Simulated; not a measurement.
# K2RbRu2: a trial structure relaxed

Where does K2RbRu2 go from the start given, YAl2Si2 type (P-3m1, No. 164)?

Method: DFT PBE, scalar-relativistic, plane waves, PAW.

## (1) The structure to begin with

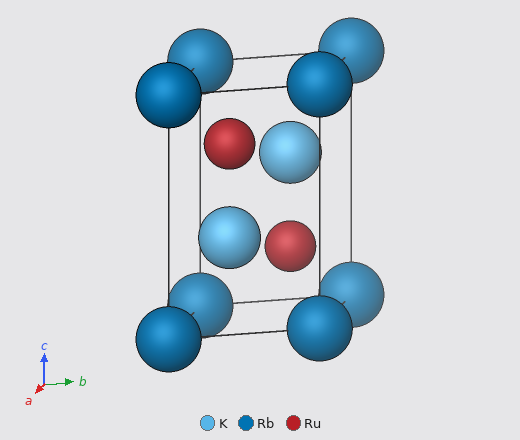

Start, viewed slightly off an axis; potassium blue, rubidium blue, ruthenium red. Atoms on the faces are drawn again on the opposite ones.

Coordinates:

```
CELL_PARAMETERS angstrom
4.85991 0.00000 0.00000
-2.42996 4.20881 0.00000
0.00000 0.00000 7.62410
ATOMIC_POSITIONS crystal
K 0.33333 0.66667 0.64440
K 0.66667 0.33333 0.35560
Rb 0.00000 0.00000 0.00000
Ru 0.33333 0.66667 0.25990
Ru 0.66667 0.33333 0.74010
```

## (2) Probe: one point at the start

File input.yaml:

```yaml
crystal:
  lattice:
    - [4.859914158, 0.0, 0.0]
    - [-2.429957079, 4.208809121, 0.0]
    - [0.0, 0.0, 7.6240962447]
  atoms:
    - { symbol: K, position: [0.3333333333, 0.6666666667, 0.6444] }
    - { symbol: K, position: [0.6666666667, 0.3333333333, 0.3556] }
    - { symbol: Rb, position: [0.0, 0.0, 0.0] }
    - { symbol: Ru, position: [0.3333333333, 0.6666666667, 0.2599] }
    - { symbol: Ru, position: [0.6666666667, 0.3333333333, 0.7401] }
basis:
  ecutwfc: 420
kpoints:
  mp_grid: { grid: [6, 6, 4] }
hamiltonian:
  xc: pbe
scf:
  occupations: { method: gaussian, width: 0.1 }
  lower_state_search: "off"
output:
  forces: true
  stress: true
  eigenvalues: true
```

Command:

```bash
> dft run input.yaml --threads 1 --pin off --max-ram 2560MiB --backend cpu --events-out ev --progress --plain --runs-dir out
```

The program printed (excerpt; [...] marks lines left out):

```text
Warning: RAYON_NUM_THREADS=1 ignored (pool sized by the plan → 1); use --threads N
[...]
Pseudopotentials: kind: paw
Pseudopotential: K, paw, valence charge 9, recommended cutoff 420 eV (normal), K.paw
Pseudopotential: Rb, paw, valence charge 9, recommended cutoff 420 eV (normal), Rb.paw
Pseudopotential: Ru, paw, valence charge 16, recommended cutoff 420 eV (normal), Ru.paw
Functional definition: PBE
[...]
Crystal: 5 atoms, lattice volume = 155.947 Å³
Basis set: ecut = 420 eV, 3007 PW (Γ), exchange–correlation on 72×72×108 points (8 copies of the dense FFT grid, shifted against one another)
Bands: 36, of which v1, the nominal top of the filled ones, is band 30 counted from 1 (29 counted from 0)
Symmetry: 12 space group operations
Space group: P-3m1 (ITA 164), of the structure as read, at distance tolerance 5.4e-5 Å
k-points: 24 of 144
[...]
SCF iter   1: F=—  HF=-18088.962715 eV  |F-HF|=—  |Δ(HF+E_count)|=         —  Δρ=8.95e-3  dr2=8.66e-2  ethr=1.77e-3  ⟨swp⟩=6.2  Hψ=3452  notcnv=0
[...]
SCF iter   9: F=-18088.965771 eV  HF=-18088.965771 eV  |F-HF|=5.23e-9  |Δ(HF+E_count)|=   2.59e-7  Δρ=5.55e-6  dr2=7.92e-8  ethr=1.69e-10  ⟨swp⟩=5.0  Hψ=3861  notcnv=0
[...]
SCF converged after 9 iterations
Free energy (F): -18088.965771 eV
[...]
E sigma→0 (E₀):  -18088.892909 eV
Entropy (-TS):   -0.145722 eV (-29.144 meV/atom)
Fermi energy:    6.764109 eV
[...]
--- Forces (eV/Å), atoms counted from 1 ---
  atom   1  K      0.00000000    -0.00000000     0.32560236
  atom   2  K      0.00000000     0.00000000    -0.32560236
  atom   3  Rb    -0.00000000     0.00000000     0.00000000
  atom   4  Ru    -0.00000000    -0.00000000    -0.72331707
  atom   5  Ru     0.00000000     0.00000000     0.72331707
[...]
--- Stress (GPa, compression-positive) ---
        3.304670       0.000000       0.000000
        0.000000       3.304670       0.000000
        0.000000       0.000000       2.641325
  P = ⅓ Tr σ = 3.0836 GPa (30.836 kbar)
--- Band table (eV; the first three rows and the last of 24) ---
[...]
```

Wall time 7.8 s (1 thread of Arm Neoverse V1, shared host); peak memory 0.44 GiB.

From the probe: pressure 3.1 GPa, largest force 0.72 eV/Å, gap on this mesh none (metal). Stress or forces are large, so a loose relaxation on a coarse mesh comes first.

## (3) Coarse relaxation

input.yaml, as its differences from that of step 2:

```diff
@@ -14,3 +14,3 @@
 kpoints:
-  mp_grid: { grid: [6, 6, 4] }
+  mp_grid: { grid: [6, 6, 2] }
 hamiltonian:
@@ -24 +24,6 @@
   eigenvalues: true
+relax:
+  adjacent_minimum: "off"
+  f_tol: 0.04
+  max_steps: 70
+  cell: { stress_tol: 0.4 }
```

Command:

```bash
> dft run input.yaml --threads 1 --pin off --max-ram 2560MiB --backend cpu --events-out ev --progress --plain --runs-dir out
```

The program printed:

```text
Warning: RAYON_NUM_THREADS=1 ignored (pool sized by the plan → 1); use --threads N
Engine: dft, aarch64-unknown-linux-gnu
[... 5 set-up lines as earlier in the session ...]
  parameter kappa = 0.804
  parameter beta = 0.06672455060314922
  exchange = pbe_x(kappa = kappa, mu = beta*pi^2/3)
  correlation = pbe_c(beta = beta)
Crystal: 5 atoms, lattice volume = 155.947 Å³
Basis set: ecut = 420 eV, 3007 PW (Γ), exchange–correlation on 72×72×108 points (8 copies of the dense FFT grid, shifted against one another)
Bands: 36, of which v1, the nominal top of the filled ones, is band 30 counted from 1 (29 counted from 0)
[... 2 set-up lines as earlier in the session ...]
k-points: 14 of 72
Non-local potential: K, projectors of the file, l = 0: 3, l = 1: 2, l = 2: 2
Non-local potential: Rb, projectors of the file, l = 0: 3, l = 1: 2, l = 2: 2
Non-local potential: Ru, projectors of the file, l = 0: 3, l = 1: 2, l = 2: 2, l = 3: 1
PAW form: soft (Blöchl's): semilocal exchange-correlation on the pseudo side does not see the compensation charge
PAW one-centre angular grid: K, 110 points (default); XC on 64 Gauss nodes
PAW one-centre angular grid: Rb, 110 points (default); XC on 64 Gauss nodes
PAW one-centre angular grid: Ru, 590 points (default); XC on 64 Gauss nodes
Initial density: superposition of atomic densities (neutral atoms: chi_scale 0, normalization atom), corrected by the library's trained network
Initial wavefunctions: pseudopotential atomic-orbital guess
Functional: x = pbe(κ = 0.804, μ = 0.2195149727645171), c = pbe(β = 0.06672455060314922)
SCF iter   1: F=—  HF=-18088.955742 eV  |F-HF|=—  |Δ(HF+E_count)|=         —  Δρ=9.23e-3  dr2=9.01e-2  ethr=1.77e-3  ⟨swp⟩=6.4  Hψ=2021  notcnv=0
preconditioner: auto → LDOS  [metal: Δε(μ)=0.010 eV  Ē_g=8.285 eV  σ=0.100 eV  W_gap=0.05  n_scr=34 (ndim 8)  ℏωp=18.1 eV  f_vac=0.022  D(μ)=28.97/eV (n_scr^D=536)  β→1.0]
SCF iter   2: F=—  HF=-18088.966127 eV  |F-HF|=—  |Δ(HF+E_count)|=   1.04e-2  Δρ=9.41e-3  dr2=7.83e-2  ethr=1.53e-4  ⟨swp⟩=2.0  Hψ=816  notcnv=0  defer=2
SCF iter   3: F=—  HF=-18088.964733 eV  |F-HF|=—  |Δ(HF+E_count)|=   1.39e-3  Δρ=8.76e-3  dr2=6.04e-2  ethr=1.33e-4  ⟨swp⟩=1.5  Hψ=710  notcnv=0  defer=2
SCF iter   4: F=—  HF=-18088.959014 eV  |F-HF|=—  |Δ(HF+E_count)|=   5.72e-3  Δρ=3.56e-3  dr2=1.12e-2  ethr=1.02e-4  ⟨swp⟩=1.0  Hψ=497  notcnv=0  defer=2
SCF iter   5: F=—  HF=-18088.958170 eV  |F-HF|=—  |Δ(HF+E_count)|=   8.43e-4  Δρ=6.93e-4  dr2=6.70e-4  ethr=1.89e-5  ⟨swp⟩=1.0  Hψ=497  notcnv=0  defer=2
SCF iter   6: F=—  HF=-18088.958200 eV  |F-HF|=—  |Δ(HF+E_count)|=   2.96e-5  Δρ=1.27e-4  dr2=5.66e-5  ethr=1.14e-6  ⟨swp⟩=2.5  Hψ=732  notcnv=0  defer=2
SCF iter   7: F=—  HF=-18088.958243 eV  |F-HF|=—  |Δ(HF+E_count)|=   4.28e-5  Δρ=9.04e-5  dr2=1.33e-5  ethr=9.59e-8  ⟨swp⟩=2.0  Hψ=804  notcnv=0  defer=2
SCF iter   8: F=—  HF=-18088.958242 eV  |F-HF|=—  |Δ(HF+E_count)|=   9.63e-7  Δρ=2.57e-5  dr2=1.04e-6  ethr=2.25e-8  ⟨swp⟩=2.0  Hψ=803  notcnv=0  defer=2
SCF iter   9: F=—  HF=-18088.958242 eV  |F-HF|=—  |Δ(HF+E_count)|=   2.28e-7  Δρ=1.69e-5  dr2=2.70e-7  ethr=1.76e-9  ⟨swp⟩=2.6  Hψ=848  notcnv=0  defer=2
SCF iter  10: F=-18088.958242 eV  HF=-18088.958242 eV  |F-HF|=4.80e-10  |Δ(HF+E_count)|=   1.87e-8  Δρ=2.44e-6  dr2=9.01e-9  ethr=1.69e-10  ⟨swp⟩=5.7  Hψ=1624  notcnv=0
SCF 1 converged in 10 iterations: F = -18088.958242 eV  dr2 = 9.01e-9
relax step   1: F+E_penalty+E_count = -18088.95824192 eV  Δ(F+E_penalty+E_count) = +0.000e0 eV  max|allowed force component| = 7.437e-1 eV/Å  Δτ_max = 0.0000 Å  P = +3.140 GPa  Ω = 155.947 Å³  (10 SCF iters, dr2 threshold 1.00e-7 eV, accepted)
[... from here on, the SCF cycles and remarks between the steps are left out ...]
relax step   2: F+E_penalty+E_count = -18089.49193659 eV  Δ(F+E_penalty+E_count) = -5.337e-1 eV  max|allowed force component| = 6.865e-1 eV/Å  Δτ_max = 0.1971 Å  P = +1.531 GPa  Ω = 168.547 Å³  energy of the carried Pulay correction = -8.445e-4 eV  (10 SCF iters, dr2 threshold 5.00e-7 eV, accepted)
relax step   3: F+E_penalty+E_count = -18089.91626258 eV  Δ(F+E_penalty+E_count) = -4.243e-1 eV  max|allowed force component| = 8.317e-1 eV/Å  Δτ_max = 0.1966 Å  P = +0.550 GPa  Ω = 176.239 Å³  energy of the carried Pulay correction = -1.329e-3 eV  (10 SCF iters, dr2 threshold 5.00e-7 eV, accepted)
relax step   4: F+E_penalty+E_count = -18090.35261348 eV  Δ(F+E_penalty+E_count) = -4.364e-1 eV  max|allowed force component| = 1.008e0 eV/Å  Δτ_max = 0.1949 Å  P = -0.278 GPa  Ω = 180.443 Å³  energy of the carried Pulay correction = -1.584e-3 eV  (9 SCF iters, dr2 threshold 5.00e-7 eV, accepted)
relax step   5: F+E_penalty+E_count = -18090.81670744 eV  Δ(F+E_penalty+E_count) = -4.641e-1 eV  max|allowed force component| = 1.189e0 eV/Å  Δτ_max = 0.1948 Å  P = -0.925 GPa  Ω = 182.296 Å³  energy of the carried Pulay correction = -1.695e-3 eV  (9 SCF iters, dr2 threshold 5.00e-7 eV, accepted)
relax step   6: F+E_penalty+E_count = -18091.31030385 eV  Δ(F+E_penalty+E_count) = -4.936e-1 eV  max|allowed force component| = 1.348e0 eV/Å  Δτ_max = 0.1947 Å  P = -1.345 GPa  Ω = 182.352 Å³  energy of the carried Pulay correction = -1.698e-3 eV  (9 SCF iters, dr2 threshold 5.00e-7 eV, accepted)
relax step   7: F+E_penalty+E_count = -18091.81048642 eV  Δ(F+E_penalty+E_count) = -5.002e-1 eV  max|allowed force component| = 1.331e0 eV/Å  Δτ_max = 0.1947 Å  P = -1.597 GPa  Ω = 181.473 Å³  energy of the carried Pulay correction = -1.646e-3 eV  (9 SCF iters, dr2 threshold 5.00e-7 eV, accepted)
relax step   8: F+E_penalty+E_count = -18092.33473035 eV  Δ(F+E_penalty+E_count) = -5.242e-1 eV  max|allowed force component| = 1.079e0 eV/Å  Δτ_max = 0.1903 Å  P = -1.561 GPa  Ω = 177.661 Å³  energy of the carried Pulay correction = -1.416e-3 eV  (9 SCF iters, dr2 threshold 5.00e-7 eV, accepted)
relax step   9: F+E_penalty+E_count = -18092.85519160 eV  Δ(F+E_penalty+E_count) = -5.205e-1 eV  max|allowed force component| = 4.574e-1 eV/Å  Δτ_max = 0.1949 Å  P = -1.310 GPa  Ω = 172.191 Å³  energy of the carried Pulay correction = -1.077e-3 eV  (8 SCF iters, dr2 threshold 5.00e-7 eV, accepted)
relax step  10: F+E_penalty+E_count = -18093.23072288 eV  Δ(F+E_penalty+E_count) = -3.755e-1 eV  max|allowed force component| = 2.858e-1 eV/Å  Δτ_max = 0.1871 Å  P = -0.186 GPa  Ω = 161.912 Å³  energy of the carried Pulay correction = -4.081e-4 eV  (8 SCF iters, dr2 threshold 5.00e-7 eV, accepted)
relax step  11: F+E_penalty+E_count = -18093.30369267 eV  Δ(F+E_penalty+E_count) = -7.297e-2 eV  max|allowed force component| = 9.180e-2 eV/Å  Δτ_max = 0.0512 Å  P = +0.215 GPa  Ω = 160.835 Å³  energy of the carried Pulay correction = -3.356e-4 eV  (7 SCF iters, dr2 threshold 5.00e-7 eV, accepted)
relax step  12: F+E_penalty+E_count = -18093.37539475 eV  Δ(F+E_penalty+E_count) = -7.170e-2 eV  max|allowed force component| = 1.671e-1 eV/Å  Δτ_max = 0.1350 Å  P = +0.640 GPa  Ω = 163.431 Å³  energy of the carried Pulay correction = -5.096e-4 eV  (7 SCF iters, dr2 threshold 5.00e-7 eV, accepted)
relax step  13: F+E_penalty+E_count = -18093.43316028 eV  Δ(F+E_penalty+E_count) = -5.777e-2 eV  max|allowed force component| = 6.577e-2 eV/Å  Δτ_max = 0.0964 Å  P = +0.803 GPa  Ω = 169.114 Å³  energy of the carried Pulay correction = -8.810e-4 eV  (7 SCF iters, dr2 threshold 5.00e-7 eV, accepted)
relax step  14: F+E_penalty+E_count = -18093.47369207 eV  Δ(F+E_penalty+E_count) = -4.053e-2 eV  max|allowed force component| = 6.847e-2 eV/Å  Δτ_max = 0.0957 Å  P = +0.232 GPa  Ω = 178.062 Å³  energy of the carried Pulay correction = -1.440e-3 eV  (9 SCF iters, dr2 threshold 5.00e-7 eV, accepted)
relax step  15: F+E_penalty+E_count = -18093.48807208 eV  Δ(F+E_penalty+E_count) = -1.438e-2 eV  max|allowed force component| = 8.574e-2 eV/Å  Δτ_max = 0.0601 Å  P = +0.035 GPa  Ω = 184.108 Å³  energy of the carried Pulay correction = -1.801e-3 eV  (8 SCF iters, dr2 threshold 5.00e-7 eV, accepted)
relax step  16: F+E_penalty+E_count = -18093.49103359 eV  Δ(F+E_penalty+E_count) = -2.962e-3 eV  max|allowed force component| = 1.598e-2 eV/Å  Δτ_max = 0.0386 Å  P = +0.080 GPa  Ω = 182.643 Å³  energy of the carried Pulay correction = -1.715e-3 eV  (7 SCF iters, dr2 threshold 4.59e-7 eV, accepted)
relax step  17: F+E_penalty+E_count = -18093.52271687 eV  Δ(F+E_penalty+E_count) = -3.168e-2 eV  max|allowed force component| = 1.366e-2 eV/Å  Δτ_max = 0.0000 Å  P = +0.394 GPa  Ω = 182.643 Å³  stress off target by 8.98e-1 GPa  SCF on the basis re-selected at this cell (its energy is not comparable with the rows above)  (7 SCF iters)
relax step  18: F+E_penalty+E_count = -18093.56255300 eV  Δ(F+E_penalty+E_count) = -3.984e-2 eV  max|allowed force component| = 1.867e-2 eV/Å  Δτ_max = 0.0642 Å  P = +0.199 GPa  Ω = 190.126 Å³  energy of the carried Pulay correction = -5.057e-4 eV  (7 SCF iters, dr2 threshold 5.00e-7 eV, accepted)
relax step  19: F+E_penalty+E_count = -18093.58785319 eV  Δ(F+E_penalty+E_count) = -2.530e-2 eV  max|allowed force component| = 2.490e-2 eV/Å  Δτ_max = 0.0451 Å  P = +0.177 GPa  Ω = 196.027 Å³  energy of the carried Pulay correction = -1.149e-3 eV  (7 SCF iters, dr2 threshold 5.00e-7 eV, accepted)
relax step  20: F+E_penalty+E_count = -18093.59445351 eV  Δ(F+E_penalty+E_count) = -6.600e-3 eV  max|allowed force component| = 2.150e-2 eV/Å  Δτ_max = 0.0691 Å  P = +0.018 GPa  Ω = 203.093 Å³  energy of the carried Pulay correction = -2.054e-3 eV  (9 SCF iters, accepted)
relax step  21: F+E_penalty+E_count = -18093.60290425 eV  Δ(F+E_penalty+E_count) = -8.451e-3 eV  max|allowed force component| = 2.198e-2 eV/Å  Δτ_max = 0.0000 Å  P = +0.094 GPa  Ω = 203.093 Å³  stress off target by 1.41e-1 GPa  SCF on the basis re-selected at this cell (its energy is not comparable with the rows above)  (6 SCF iters)
basis re-selected at this cell: Δ(F+E_penalty+E_count) = -8.451e-3 eV, ΔP = +0.077 GPa vs the last step (what re-selecting the basis moved, of the pressure what is left beyond the Pulay correction that the steps carried, after the strain that the cell walked since its last selection, with what the two solves' SCF thresholds leave and, on support functions, any second-order correction that the steps lacked; it is no measure of the basis error at this ecutwfc). The dense FFT grid was sized anew with the basis: this SCF ran on 36×36×72 points, the steps before it on 36×36×60, so part of this shift can come from that change (see relax.cell in the input reference). This SCF's stress stands 1.41e-1 GPa from its target on what of the cell is left free (relax.cell.stress_tol is 4.00e-1 GPa) and its largest allowed force component is 2.20e-2 eV/Å (relax.f_tol is 4.00e-2 eV/Å): within both
SCF converged after 6 iterations
Free energy (F): -18093.602904 eV
Harris-Foulkes:  -18093.602904 eV  (|F-HF|=7.89e-10)
Internal energy: -18093.562905 eV  (E = F + TS)
E sigma→0 (E₀):  -18093.582904 eV
Entropy (-TS):   -0.040000 eV (-8.000 meV/atom)
Fermi energy:    5.220312 eV
--- Per-component energies (eV) ---
  E_band       = -934.893800
  E_kinetic    = 1733.858019
  E_local      = -11528.491434  (includes V_loc(G=0)·N_el)
  E_nonlocal   = 894.557801
  E_hartree    = 4724.041919
  E_xc         = -777.380144
  E_vxc        = -938.861927  (∫ρ·V_xc dr)
  E_paw        = -11107.080531  (= ΣΔE_a)
  E_vpaw       = -544.043958  (= ΣTr[D̂ρ^β])
  E_aug_tail   = -0.000351  (compensation charges beyond the density's cutoff)
  E_ewald      = -2033.068184
  E_smearing   = -0.040000  (= −TS)
  E_closure    = 0.000000  (closes the sum)
  Σ components = -18093.602904   (vs F -18093.602904, Δ=0.00e0)
--- Forces (eV/Å), atoms counted from 1 ---
  atom   1  K     -0.00000000     0.00000000     0.00006486
  atom   2  K      0.00000000    -0.00000000    -0.00006486
  atom   3  Rb     0.00000000     0.00000000     0.00000000
  atom   4  Ru     0.00000000    -0.00000000     0.02198436
  atom   5  Ru     0.00000000     0.00000000    -0.02198436
  max |Σ_I F_I| component: 1.85e-17 eV/Å
--- Stress (GPa, compression-positive) ---
        0.070771       0.000000      -0.000000
        0.000000       0.070771      -0.000000
       -0.000000      -0.000000       0.140917
  P = ⅓ Tr σ = 0.0942 GPa (0.942 kbar)
--- Band table (eV; the first three rows and the last of 14) ---
  k-point 0: bands = ["-66.5826", "-66.5333", "-36.8306", "-36.8306", "-36.6037", "-36.6037", "-36.3821", "-36.3414", "-26.1734", "-26.1723", "-21.9220", "-9.6711", "-9.6711", "-9.6689", "-9.6689", "-9.6649", "-9.6430", "-6.5570", "-6.5570", "-6.0425", "2.0391", "3.4295", "3.4631", "3.4631", "3.7025", "3.7025", "4.8203", "4.8952", "5.0939", "5.0940", "5.0940", "5.3000", "5.3000", "8.1473", "8.3787", "8.3787"]
[... 3 lines left out ...]
--- Relaxed structure (19 steps of the walk, 19 accepted, 2 SCFs on fresh bases) ---
  F+E_penalty+E_count = -18093.60290425 eV   max|allowed force component| = 2.198e-2 eV/Å   (the final SCF, on the basis selected at the relaxed cell)
  cell:  # Å, volume = 203.0933 Å³
    - [4.826924301001763, 9.911785009806309e-33, -5.796365502810708e-34]
    - [-2.4134621505008815, 4.180239066811971, 1.4945702211534556e-33]
    - [-9.093174699464715e-34, 2.182361927871531e-33, 10.065236539908733]
  atoms:
    - { symbol: K, position: [0.3333333333333333, 0.6666666666666666, 0.7043271454099] }
    - { symbol: K, position: [0.6666666666666666, 0.3333333333333333, 0.2956728545901] }
    - { symbol: Rb, position: [1.9704202316521385e-35, -8.816330034199694e-34, 6.825950592567841e-19] }
    - { symbol: Ru, position: [0.3333333333333333, 0.6666666666666666, 0.020478028769551578] }
    - { symbol: Ru, position: [0.6666666666666666, 0.3333333333333333, 0.9795219712304483] }
```

Wall time 2.1 min (1 thread of Arm Neoverse V1, shared host); peak memory 0.47 GiB.

Step by step:

| step | E - E(step 1) (eV/cell) | largest force component (eV/Å) | pressure (GPa) | volume (Å³) |
| --- | --- | --- | --- | --- |
| 1 | 0.0000 | 0.7437 | 3.14 | 155.95 |
| 2 | -0.5337 | 0.6865 | 1.53 | 168.55 |
| 3 | -0.9580 | 0.8317 | 0.55 | 176.24 |
| 4 | -1.3944 | 1.0081 | -0.28 | 180.44 |
| 5 | -1.8585 | 1.1887 | -0.92 | 182.30 |
| 6 | -2.3521 | 1.3478 | -1.34 | 182.35 |
| 7 | -2.8522 | 1.3313 | -1.60 | 181.47 |
| 8 | -3.3765 | 1.0788 | -1.56 | 177.66 |
| 9 | -3.8969 | 0.4574 | -1.31 | 172.19 |
| 10 | -4.2725 | 0.2858 | -0.19 | 161.91 |
| 11 | -4.3455 | 0.0918 | 0.21 | 160.84 |
| 12 | -4.4172 | 0.1671 | 0.64 | 163.43 |
| 13 | -4.4749 | 0.0658 | 0.80 | 169.11 |
| 14 | -4.5154 | 0.0685 | 0.23 | 178.06 |
| 15 | -4.5298 | 0.0857 | 0.04 | 184.11 |
| 16 | -4.5328 | 0.0160 | 0.08 | 182.64 |
| 17 | -4.5645 | 0.0137 | 0.39 | 182.64 |
| 18 | -4.6043 | 0.0187 | 0.20 | 190.13 |
| 19 | -4.6296 | 0.0249 | 0.18 | 196.03 |
| 20 | -4.6362 | 0.0215 | 0.02 | 203.09 |
| 21 | -4.6447 | 0.0220 | 0.09 | 203.09 |

Step 1 is the start. Steps 17, 21 each repeat the geometry before them on a plane-wave basis chosen anew, so the energy can jump there without any move.

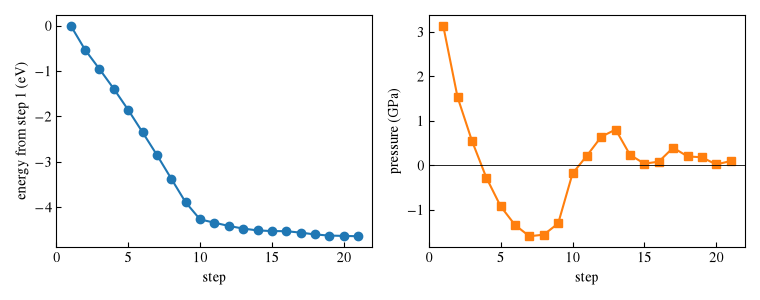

Energy and pressure along the relaxation.

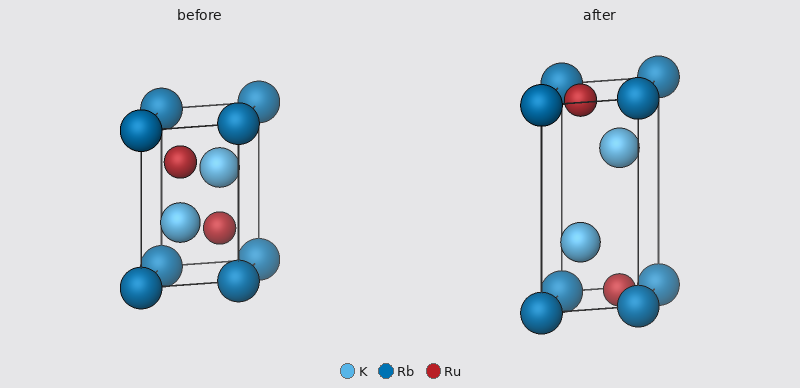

The structure before (left) and after (right) the relaxation, drawn at the same scale.

|  | before | after | change |
| --- | --- | --- | --- |
| a (Å) | 4.860 | 4.827 | -0.7 % |
| b (Å) | 4.860 | 4.827 | -0.7 % |
| c (Å) | 7.624 | 10.065 | +32.0 % |
| volume (Å³/atom) | 31.19 | 40.62 | +30.2 % |
| shortest distance (Å) | 2.899 | 2.794 | -3.6 % |
| space group (0.01 Å) | P-3m1 | P-3m1 | same |

Forces and stress were held to the start's 12 operations: a distortion of lower symmetry was not tested.

(Continued in part 2 of 2.)
